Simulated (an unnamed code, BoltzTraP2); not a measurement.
**Band extrema and thermoelectric coefficients of BeH2 (invented, CdI2 type)**

Wanted: the gap, valleys, effective masses and constant-relaxation-time transport of BeH2 (invented, CdI2 type).

Method: DFT PBEsol, scalar-relativistic, plane waves, PAW, in the unnamed code.

### 1. The structure

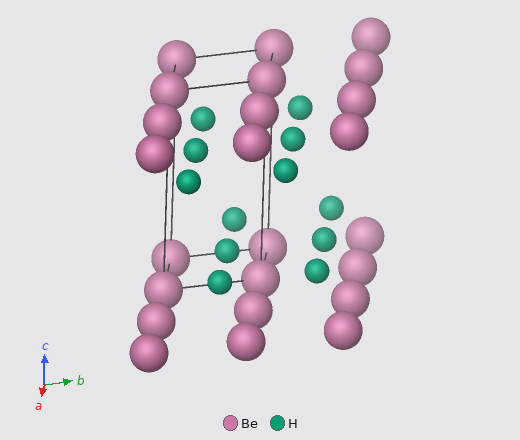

The cell as given, slightly off an axis (beryllium pink, hydrogen teal). 3×2×1 cells are drawn. Some periodic images of atoms are drawn too.

Coordinates:

```cif
data_structure
_symmetry_space_group_name_H-M 'P 1'
_symmetry_Int_Tables_number 1
_cell_length_a 2.6163
_cell_length_b 2.6163
_cell_length_c 5.0362
_cell_angle_alpha 90.000
_cell_angle_beta 90.000
_cell_angle_gamma 120.000
_cell_volume 29.85
loop_
_atom_site_label
_atom_site_type_symbol
_atom_site_fract_x
_atom_site_fract_y
_atom_site_fract_z
_atom_site_occupancy
Be1 Be 0.00000 0.00000 0.00000 1
H2 H 0.33333 0.66667 0.21208 1
H3 H 0.66667 0.33333 0.78792 1
```

### 2. A first look on a coarse mesh

A coarse mesh with broad smearing shows cheaply whether there is a gap and how far the cell is from rest. The later settings follow from it.

The input, input.yaml:

```yaml
crystal:
  lattice:
    - [2.616299, 0.0, 0.0]
    - [-1.30815, 2.265781, 0.0]
    - [0.0, 0.0, 5.0362]
  atoms:
    - { symbol: Be, position: [0.0, 0.0, 0.0] }
    - { symbol: H, position: [0.333333, 0.666667, 0.212084] }
    - { symbol: H, position: [0.666667, 0.333333, 0.787916] }
kpoints:
  mp_grid: { grid: [9, 9, 4] }
hamiltonian:
  xc: pbesol
scf:
  occupations: { method: gaussian, width: 0.1 }
output:
  forces: true
  stress: true
  eigenvalues: true
```

Started as:

```
> dft run input.yaml --threads 2 --pin off --max-ram 5120MiB --backend cpu --events-out ev --progress --plain --runs-dir out
```

Numbers of over 12 decimals in the logs are rounded to 6 here.

Output:

```text
Warning: the atoms were moved onto the symmetric positions of the space group found under crystal.symmetry.tolerance 1.0e-5 (fractional; no operation is sought that the atoms, as they stand in a round, miss by more than twice it, and no atom is moved by as much as it), and the run uses the moved positions. Before a round's move an operation carried an atom to 2.62e-6 Å from where it should land, the largest such dist [...]
Engine: dft, aarch64-unknown-linux-gnu
Pseudopotentials: kind: paw
Pseudopotential: Be, paw, valence charge 2, recommended cutoff 420 eV (normal), Be.paw
Pseudopotential: H, paw, valence charge 1, recommended cutoff 420 eV (normal), H.paw
Functional definition: PBEsol
  exchange = pbesol_x
  correlation = pbesol_c
Crystal: 3 atoms, lattice volume = 29.854 Å³
Basis set: ecut = 420 eV, 623 PW (Γ), exchange–correlation on 36×36×72 points (8 copies of the dense FFT grid, shifted against one another)
Bands: 6, of which v1, the nominal top of the filled ones, is band 2 counted from 1 (1 counted from 0)
Symmetry: 12 space group operations
Space group: P-3m1 (ITA 164), of the structure as read, at distance tolerance 3.1e-5 Å
k-points: 43 of 324
Non-local potential: Be, projectors of the file, l = 0: 2, l = 1: 2, l = 2: 1
Non-local potential: H, projectors of the file, l = 0: 2, l = 1: 1
PAW form: soft (Blöchl's): semilocal exchange-correlation on the pseudo side does not see the compensation charge
PAW frozen core: Be, regenerated for the run's functional, and the local potential with it (the file was generated under x = pbe(κ = 0.804, μ = 0.219515), c = pbe(β = 0.066725))
PAW one-centre angular grid: Be, 110 points (default); XC on 64 Gauss nodes
PAW one-centre angular grid: H, 110 points (default); XC on 64 Gauss nodes
Initial density: superposition of atomic densities (neutral atoms: chi_scale 0, normalization atom), corrected by the library's trained network
Initial wavefunctions: pseudopotential atomic-orbital guess
Functional: x = pbesol(κ = 0.804, μ = 0.123457), c = pbesol(β = 0.046)
SCF iter   1: F=—  HF=-120.831989 eV  |F-HF|=—  |Δ(HF+E_count)|=         —  Δρ=3.46e-3  dr2=3.10e-3  ethr=1.77e-3  ⟨swp⟩=5.3  Hψ=2395  notcnv=0
preconditioner: auto → none  [insulator: Δε(μ)=3.751 eV  Ē_g=10.920 eV  σ=0.100 eV  W_gap=1.00  n_scr=2 (ndim 8)  ℏωp=13.6 eV  f_vac=0.005  D(μ)=0.00/eV (n_scr^D=0)  ε∞_Penn≈2.5]
SCF iter   2: F=—  HF=-120.831580 eV  |F-HF|=—  |Δ(HF+E_count)|=   4.10e-4  Δρ=1.59e-3  dr2=5.29e-4  ethr=7.75e-5  ⟨swp⟩=1.2  Hψ=611  notcnv=0
SCF iter   3: F=—  HF=-120.831586 eV  |F-HF|=—  |Δ(HF+E_count)|=   6.49e-6  Δρ=2.17e-4  dr2=2.99e-5  ethr=1.32e-5  ⟨swp⟩=2.0  Hψ=345  notcnv=0
SCF iter   4: F=—  HF=-120.831550 eV  |F-HF|=—  |Δ(HF+E_count)|=   3.57e-5  Δρ=8.37e-5  dr2=1.27e-6  ethr=7.47e-7  ⟨swp⟩=1.8  Hψ=300  notcnv=0
SCF iter   5: F=—  HF=-120.831552 eV  |F-HF|=—  |Δ(HF+E_count)|=   1.38e-6  Δρ=1.91e-5  dr2=1.52e-7  ethr=3.17e-8  ⟨swp⟩=2.5  Hψ=328  notcnv=0
SCF iter   6: F=-120.831552 eV  HF=-120.831552 eV  |F-HF|=4.10e-10  |Δ(HF+E_count)|=   5.08e-8  Δρ=1.45e-6  dr2=8.89e-10  ethr=2.50e-9  ⟨swp⟩=4.6  Hψ=1036  notcnv=0
SCF 1 converged in 6 iterations: F = -120.831552 eV  dr2 = 8.89e-10
  greatest PAW one-centre occupation: 0.300 electrons in one spin orbital (limit 2), on the H atom at site 2 (counted from 0), in its partial waves of l = 0
SCF converged after 6 iterations
Free energy (F): -120.831552 eV
Harris-Foulkes:  -120.831552 eV  (|F-HF|=4.10e-10)
Internal energy: -120.831552 eV  (E = F + TS)
E sigma→0 (E₀):  -120.831552 eV
Fermi energy:    0.428864 eV
--- Per-component energies (eV) ---
  E_band       = -16.330232
  E_kinetic    = 40.134773
  E_local      = -48.912286  (includes V_loc(G=0)·N_el)
  E_nonlocal   = 6.012504
  E_hartree    = 14.206250
  E_xc         = -34.279451
  E_vxc        = -39.949373  (∫ρ·V_xc dr)
  E_paw        = -57.649415  (= ΣΔE_a)
  E_vpaw       = -2.026224  (= ΣTr[D̂ρ^β])
  E_aug_tail   = -0.002100  (compensation charges beyond the density's cutoff)
  E_ewald      = -40.351359
  E_core_change = 0.009531  (= ΣΔE_core)
  E_smearing   = -0.000000  (= −TS)
  E_closure    = -0.000000  (closes the sum)
  Σ components = -120.831552   (vs F -120.831552, Δ=0.00e0)
--- Forces (eV/Å), atoms counted from 1 ---
  atom   1  Be     0.00000000     0.00000000     0.00000000
  atom   2  H      0.00000000    -0.00000000    -1.22118111
  atom   3  H     -0.00000000     0.00000000     1.22118111
  max |Σ_I F_I| component: 5.78e-19 eV/Å
--- Stress (GPa, compression-positive) ---
      -17.786750      -0.000000      -0.000000
       -0.000000     -17.786750      -0.000000
        0.000000      -0.000000     -14.490162
  P = ⅓ Tr σ = -16.6879 GPa (-166.879 kbar)
--- Band table (eV; the first three rows and the last of 43) ---
  k-point 0: bands = ["-8.6905", "-4.5117", "2.7953", "12.6046", "12.6046", "13.7541"]
  k-point 1: bands = ["-8.5862", "-4.8965", "3.9922", "10.6639", "12.6110", "12.6110"]
  k-point 2: bands = ["-8.4678", "-5.2575", "6.8818", "6.9155", "12.6173", "12.6173"]
  k-point 42: bands = ["-2.3535", "-2.3535", "3.8121", "4.9869", "4.9869", "5.1083"]
```

Elapsed: 0.36 s, on 2 threads of Arm Neoverse V2, shared host; peak memory 0.24 GiB; 0.6 s of CPU time.

The column dr2 measures how far the density is from self-consistency, as an energy; F and HF (Harris–Foulkes) agree once it is small.

A gap read on the k-mesh alone can miss the band edges.

Numbers from this step:

* free energy: -120.8316 eV
* pressure: -16.69 GPa
* energy per atom: -40.28 eV
* volume per atom: 9.951 Å³
* VBM k: 0.1111, 0.3333, 0
* CBM k: 0, 0.4444, -0.5
* gap on the ground-state mesh: 3.771 eV
* direct gap on the ground-state mesh: 3.884 eV

Force by atom:

```
atom  x (eV/Å)  y (eV/Å)  z (eV/Å)  size
 Be1      0.00      0.00      0.00  0.00
  H2      0.00      0.00     -1.22  1.22
  H3      0.00      0.00      1.22  1.22
```

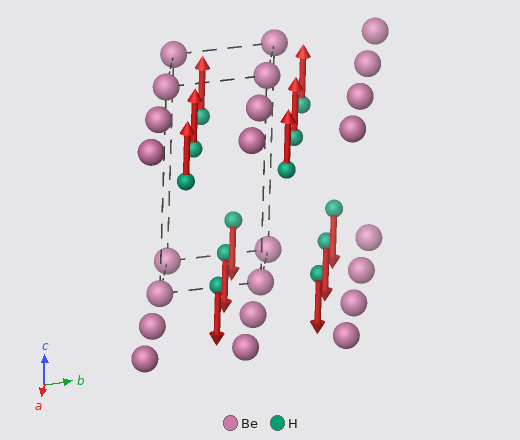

Force as arrows, the longest 1.22 eV/Å. 3×2×1 cells are drawn. Some periodic images of atoms are drawn too.

The cell starts stretched (-16.7 GPa), and the mesh shows a gap of 3.77 eV.

### 3. Rough relaxation

The start is far from rest, so a rough relaxation on the coarse mesh comes first.

input.yaml, as its differences from that of step 2:

```diff
@@ -19 +19,6 @@
   eigenvalues: true
+relax:
+  adjacent_minimum: "off"
+  f_tol: 0.05
+  max_steps: 80
+  cell: { stress_tol: 0.5 }
```

Output:

```text
[...]
Crystal: 3 atoms, lattice volume = 29.854 Å³
Basis set: ecut = 420 eV, 623 PW (Γ), exchange–correlation on 36×36×72 points (8 copies of the dense FFT grid, shifted against one another)
Bands: 6, of which v1, the nominal top of the filled ones, is band 2 counted from 1 (1 counted from 0)
Symmetry: 12 space group operations
[...]
k-points: 43 of 324
[...]
SCF iter   1: F=—  HF=-120.831989 eV  |F-HF|=—  |Δ(HF+E_count)|=         —  Δρ=3.46e-3  dr2=3.10e-3  ethr=1.77e-3  ⟨swp⟩=5.3  Hψ=2395  notcnv=0
[...]
SCF iter   6: F=-120.831552 eV  HF=-120.831552 eV  |F-HF|=4.10e-10  |Δ(HF+E_count)|=   5.08e-8  Δρ=1.45e-6  dr2=8.88e-10  ethr=2.50e-9  ⟨swp⟩=4.6  Hψ=1037  notcnv=0
SCF 1 converged in 6 iterations: F = -120.831552 eV  dr2 = 8.88e-10
[...]
relax step   1: F+E_penalty+E_count = -120.83155170 eV  Δ(F+E_penalty+E_count) = +0.000e0 eV  max|allowed force component| = 1.221e0 eV/Å  Δτ_max = 0.0000 Å  P = -16.688 GPa  Ω = 29.854 Å³  (6 SCF iters, dr2 threshold 1.00e-7 eV, accepted)
Crystal: 3 atoms, lattice volume = 26.162 Å³
Basis set: ecut = 420 eV, 491 PW (Γ), exchange–correlation on 36×36×72 points (8 copies of the dense FFT grid, shifted against one another)
[...]
SCF iter   1: F=—  HF=-121.466528 eV  |F-HF|=—  |Δ(HF+E_count)|=         —  Δρ=2.01e-2  dr2=1.58e-1  ethr=3.10e-3  ⟨swp⟩=5.0  Hψ=2249  notcnv=0
[...]
SCF iter   6: F=-121.404562 eV  HF=-121.404562 eV  |F-HF|=5.00e-10  |Δ(HF+E_count)|=   2.85e-8  Δρ=1.53e-6  dr2=6.35e-10  ethr=2.55e-9  ⟨swp⟩=2.1  Hψ=791  notcnv=0
SCF 2 converged in 6 iterations: F = -121.404562 eV  dr2 = 6.35e-10
[...]
relax step   2: F+E_penalty+E_count = -121.40456192 eV  Δ(F+E_penalty+E_count) = -5.730e-1 eV  max|allowed force component| = 1.580e-1 eV/Å  Δτ_max = 0.1762 Å  P = -8.580 GPa  Ω = 26.162 Å³  energy of the carried Pulay correction = +2.518e-3 eV  (6 SCF iters, dr2 threshold 3.00e-7 eV, accepted)
Crystal: 3 atoms, lattice volume = 23.516 Å³
Basis set: ecut = 420 eV, 449 PW (Γ), exchange–correlation on 36×36×72 points (8 copies of the dense FFT grid, shifted against one another)
iter 1 solved again at ethr=1.18e-3 eV; its pass at ethr=3.10e-3 eV (dr2=4.72e-2 eV) is discarded
[...]
SCF iter   5: F=-121.538252 eV  HF=-121.538252 eV  |F-HF|=7.43e-10  |Δ(HF+E_count)|=   7.11e-7  Δρ=9.29e-6  dr2=1.08e-8  ethr=7.50e-9  ⟨swp⟩=6.2  Hψ=1449  notcnv=0
SCF 3 converged in 5 iterations: F = -121.538252 eV  dr2 = 1.08e-8
[...]
relax step   3: F+E_penalty+E_count = -121.53825243 eV  Δ(F+E_penalty+E_count) = -1.337e-1 eV  max|allowed force component| = 9.415e-2 eV/Å  Δτ_max = 0.0082 Å  P = -2.109 GPa  Ω = 23.516 Å³  energy of the carried Pulay correction = +4.538e-3 eV  (5 SCF iters, dr2 threshold 3.00e-7 eV, accepted)
[...]
relax step   4: F+E_penalty+E_count = -121.55266781 eV  Δ(F+E_penalty+E_count) = -1.442e-2 eV  max|allowed force component| = 2.823e-2 eV/Å  Δτ_max = 0.0408 Å  P = +0.505 GPa  Ω = 22.110 Å³  energy of the carried Pulay correction = +5.696e-3 eV  (5 SCF iters, dr2 threshold 3.00e-7 eV, accepted)
[...]
relax step   5: F+E_penalty+E_count = -121.55372583 eV  Δ(F+E_penalty+E_count) = -1.058e-3 eV  max|allowed force component| = 1.151e-3 eV/Å  Δτ_max = 0.0047 Å  P = -0.128 GPa  Ω = 22.310 Å³  energy of the carried Pulay correction = +5.527e-3 eV  (4 SCF iters, dr2 threshold 3.00e-7 eV, accepted)
Basis set: ecut = 420 eV, 413 PW (Γ), exchange–correlation on 32×32×72 points (8 copies of the dense FFT grid, shifted against one another)
[...]
SCF iter   4: F=-121.550615 eV  HF=-121.550615 eV  |F-HF|=2.08e-10  |Δ(HF+E_count)|=   4.19e-9  Δρ=1.49e-6  dr2=2.17e-10  ethr=7.50e-11  ⟨swp⟩=4.7  Hψ=797  notcnv=0
SCF 6 converged in 4 iterations: F = -121.550615 eV  dr2 = 2.17e-10
relax step   6: F+E_penalty+E_count = -121.55061535 eV  Δ(F+E_penalty+E_count) = +3.110e-3 eV  max|allowed force component| = 2.666e-3 eV/Å  Δτ_max = 0.0000 Å  P = -0.218 GPa  Ω = 22.310 Å³  stress off target by 3.64e-1 GPa  SCF on the basis re-selected at this cell (its energy is not comparable with the rows above)  (4 SCF iters)
basis re-selected at this cell: Δ(F+E_penalty+E_count) = +3.110e-3 eV, ΔP = -0.090 GPa vs the last step (what re-selecting the basis moved, of the pressure what is left beyond the Pulay correction that the steps carried, after the strain that the cell walked since its last selection, with what the two solves' SCF thresholds leave and, on support functions, any second-order correction that the steps lacked; it is no measure of the basis error at this ecutwfc). The dense FFT grid was sized anew with the basis: this SCF ran on 16×16×36 points, the steps before it on 18×18×36, so part of this shift can come from that change (see relax.cell in the input reference). [rest of the remark cut]
SCF converged after 4 iterations
Free energy (F): -121.550615 eV
[...]
Internal energy: -121.550615 eV  (E = F + TS)
E sigma→0 (E₀):  -121.550615 eV
Fermi energy:    1.984099 eV
[...]
--- Forces (eV/Å), atoms counted from 1 ---
  atom   1  Be     0.00000000    -0.00000000     0.00000000
  atom   2  H      0.00000000     0.00000000     0.00266587
  atom   3  H     -0.00000000    -0.00000000    -0.00266587
  max |Σ_I F_I| component: 1.64e-32 eV/Å
--- Stress (GPa, compression-positive) ---
       -0.144562      -0.000000      -0.000000
        0.000000      -0.144562       0.000000
       -0.000000       0.000000      -0.363990
  P = ⅓ Tr σ = -0.2177 GPa (-2.177 kbar)
--- Band table (eV; the first three rows and the last of 43) ---
[...]
--- Relaxed structure (5 steps of the walk, 5 accepted, 1 SCFs on fresh bases) ---
  F+E_penalty+E_count = -121.55061535 eV   max|allowed force component| = 2.666e-3 eV/Å   (the final SCF, on the basis selected at the relaxed cell)
  cell:  # Å, volume = 22.3099 Å³
    - [2.313317, 2.5524500064084875e-7, 0]
    - [-1.156659, 2.003391, 0]
    - [0, 0, 4.813891]
  atoms:
    - { symbol: Be, position: [0, 0, -3.6741426228279144e-18] }
    - { symbol: H, position: [0.333333, 0.666667, 0.182654] }
    - { symbol: H, position: [0.666667, 0.333333, 0.817346] }
```

Wall time 2.1 s (2 threads); peak memory 0.26 GiB; 3.8 s of CPU time.

Step by step:

```
step  energy less that of the first step (eV)  largest force component (eV/Å)  pressure (GPa)  volume (Å³)
   1                                   0.0000                          1.2212          -16.69        29.85
   2                                  -0.5730                          0.1580           -8.58        26.16
   3                                  -0.7067                          0.0941           -2.11        23.52
   4                                  -0.7211                          0.0282            0.51        22.11
   5                                  -0.7222                          0.0012           -0.13        22.31
  6*                                  -0.7191                          0.0027           -0.22        22.31
```

Relaxation steps marked * repeat the geometry before them on a plane-wave basis chosen anew for their cell, so energy and pressure can jump there.

The run keeps the 12 symmetry operations that it works with, so distortions that break them were not tested.

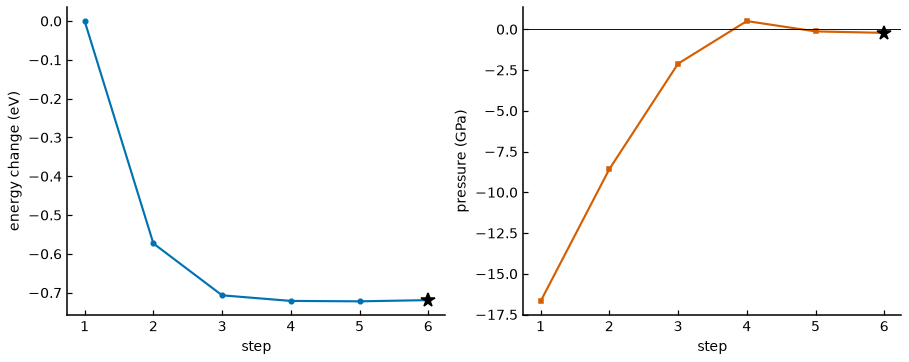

Energy and pressure along the relaxation. Stars mark steps on a basis chosen anew.

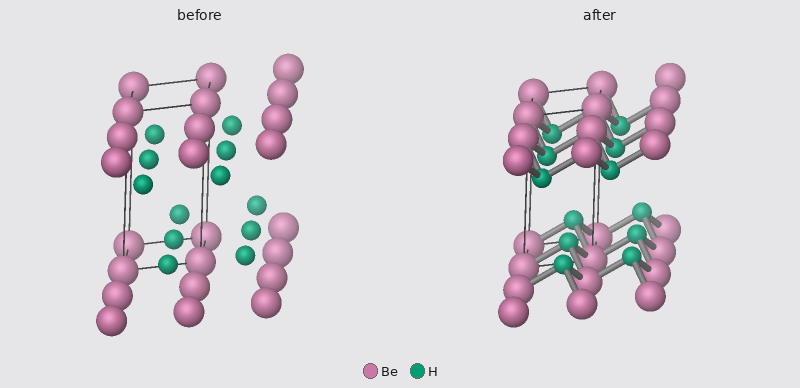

Before and after, at one scale. Bonds to atoms that aren't drawn are left out.

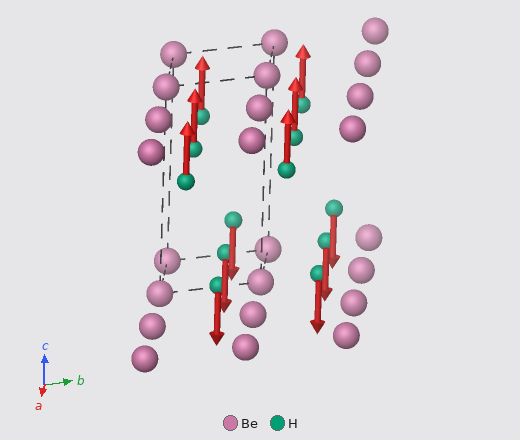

Displacements in the relaxation, exaggerated, measured against the changing cell; the longest in the cell stands for 0.14 Å. 3×2×1 cells are drawn. Some periodic images of atoms are drawn too.

```
conventional cell, symmetrised  before  after   change
                         a (Å)   2.616  2.313  -11.6 %
                         b (Å)   2.616  2.313  -11.6 %
                         c (Å)   5.036  4.814   -4.4 %
              volume (Å³/atom)    9.95   7.44  -25.3 %
```

The atoms that moved most (Å, as changes of fractional coordinates times the final cell):

```
atom     dx     dy      dz  length
  H2  0.000  0.000  -0.142   0.142
  H3  0.000  0.000   0.142   0.142
```

The relaxed structure:

```xyz
3
Lattice="2.3133 0.0000 0.0000 -1.1567 2.0034 0.0000 0.0000 0.0000 4.8139" Properties=species:S:1:pos:R:3 pbc="T T T"
Be    0.0000    0.0000    0.0000
H     0.0000    1.3356    0.8793
H     1.1567    0.6678    3.9346
```

Numbers from this step:

```
free energy                         : -121.5506 eV
pressure                            : -0.2177 GPa
energy per atom                     : -40.52 eV
volume per atom                     : 7.437 Å³
VBM k                               : 0, 0.4444, -0.25
CBM k                               : 0, 0, 0
gap on the ground-state mesh        : 4.483 eV
direct gap on the ground-state mesh : 4.520 eV
```

The relaxation ends with a largest force component of 0.0027 eV/Å and a pressure of -0.22 GPa.

### 4. Relaxing the structure

Band edges move by tens of meV for each per cent of volume, so cell and ions are relaxed before anything is read from the bands.

The input, input.yaml:

```yaml
crystal:
  lattice:
    - [2.3133172947, 2.552e-07, 0.0]
    - [-1.1566588684, 2.0033914166, 0.0]
    - [0.0, 0.0, 4.8138911257]
  atoms:
    - { symbol: Be, position: [0.0, 0.0, 0.0] }
    - { symbol: H, position: [0.3333333333, 0.6666666667, 0.1826538015] }
    - { symbol: H, position: [0.6666666667, 0.3333333333, 0.8173461985] }
kpoints:
  mp_grid: { grid: [12, 12, 6] }
hamiltonian:
  xc: pbesol
scf:
  occupations: { method: gaussian, width: 0.02 }
output:
  forces: true
  stress: true
  eigenvalues: true
relax:
  adjacent_minimum: "off"
  f_tol: 0.005
  max_steps: 80
  cell: { stress_tol: 0.05 }
```

Output:

```text
[...]
Crystal: 3 atoms, lattice volume = 22.310 Å³
Basis set: ecut = 420 eV, 413 PW (Γ), exchange–correlation on 32×32×72 points (8 copies of the dense FFT grid, shifted against one another)
Bands: 6, of which v1, the nominal top of the filled ones, is band 2 counted from 1 (1 counted from 0)
Symmetry: 12 space group operations
[...]
k-points: 100 of 864
[...]
--- Band table (eV; the first three rows and the last of 100) ---
[...]
--- Relaxed structure (11 steps of the walk, 11 accepted, 2 SCFs on fresh bases) ---
[...]
cell:  # Å, volume = 18.9830 Å³
    - [2.310245, 2.5488435337647897e-7, 0]
    - [-1.155123, 2.000731, 0]
    - [0, 0, 4.106939]
  atoms:
    - { symbol: Be, position: [0, 0, 0] }
    - { symbol: H, position: [0.333333, 0.666667, 0.214818] }
    - { symbol: H, position: [0.666667, 0.333333, 0.785182] }
[key lines of the parts left out:]
SCF converged after 4 iterations
Free energy (F): -121.559715 eV
Fermi energy:    3.029084 eV
P = ⅓ Tr σ = -0.0128 GPa (-0.128 kbar)
```

Elapsed: 6.8 s, on 2 threads; peak memory 0.28 GiB.

Relaxation path:

```
step  energy less that of the first step (eV)  largest force component (eV/Å)  pressure (GPa)  volume (Å³)
   1                                   0.0000                          0.0019           -0.20        22.31
   2                                  -0.0006                          0.0012           -0.16        22.13
   3                                  -0.0049                          0.0308            0.16        21.01
   4                                  -0.0089                          0.0605            0.49        19.94
   5                                  -0.0117                          0.0118           -0.18        18.92
   6                                  -0.0111                          0.0264           -0.30        19.41
   7                                  -0.0116                          0.0065            0.03        19.23
   8                                  -0.0116                          0.0005           -0.01        19.19
   9                                  -0.0117                          0.0001            0.00        19.16
 10*                                  -0.0097                          0.0010           -0.09        19.16
  11                                  -0.0102                          0.0006            0.01        18.94
  12                                  -0.0101                          0.0000           -0.01        18.98
 13*                                  -0.0098                          0.0001           -0.01        18.98
```

Relaxation steps marked * repeat the geometry before them on a plane-wave basis chosen anew for their cell, so energy and pressure can jump there.

The run keeps the 12 symmetry operations that it works with, so distortions that break them were not tested.

```
     cell as run  before  after   change
           a (Å)   2.313  2.310   -0.1 %
           b (Å)   2.313  2.310   -0.1 %
           c (Å)   4.814  4.107  -14.7 %
volume (Å³/atom)    7.44   6.33  -14.9 %
```

The atoms that moved most (Å, as changes of fractional coordinates times the final cell):

```
atom     dx     dy      dz  length
  H2  0.000  0.000   0.132   0.132
  H3  0.000  0.000  -0.132   0.132
```

Final coordinates:

```cif
data_structure
_symmetry_space_group_name_H-M 'P 1'
_symmetry_Int_Tables_number 1
_cell_length_a 2.3102
_cell_length_b 2.3102
_cell_length_c 4.1069
_cell_angle_alpha 90.000
_cell_angle_beta 90.000
_cell_angle_gamma 120.000
_cell_volume 18.98
loop_
_atom_site_label
_atom_site_type_symbol
_atom_site_fract_x
_atom_site_fract_y
_atom_site_fract_z
_atom_site_occupancy
Be1 Be 0.00000 0.00000 0.00000 1
H2 H 0.33333 0.66667 0.21482 1
H3 H 0.66667 0.33333 0.78518 1
```

This step gave:

- free energy: -121.5597 eV
- pressure: -0.01284 GPa
- volume per atom: 6.328 Å³
- VBM k: 0.25, 0.25, 0
- CBM k: 0, 0.4167, -0.3333
- gap on the ground-state mesh: 3.819 eV
- direct gap on the ground-state mesh: 4.197 eV

The relaxation ends with a largest force component of 6.2e-5 eV/Å and a pressure of -0.01 GPa.

(Part 1 of 4 ends here.)

[Launcher and loader lines and one remark on files are left out of these logs.]

[Logs are printed without paths, hosts, clocks, repeated set-up lines and the standing remarks that a program may print on its own settings, such as how far it seeks lower states.]

[Hosts, paths, dates, database ids (printed as entryN), source tags and the programs' standing remarks are cut or masked in the printed files.]
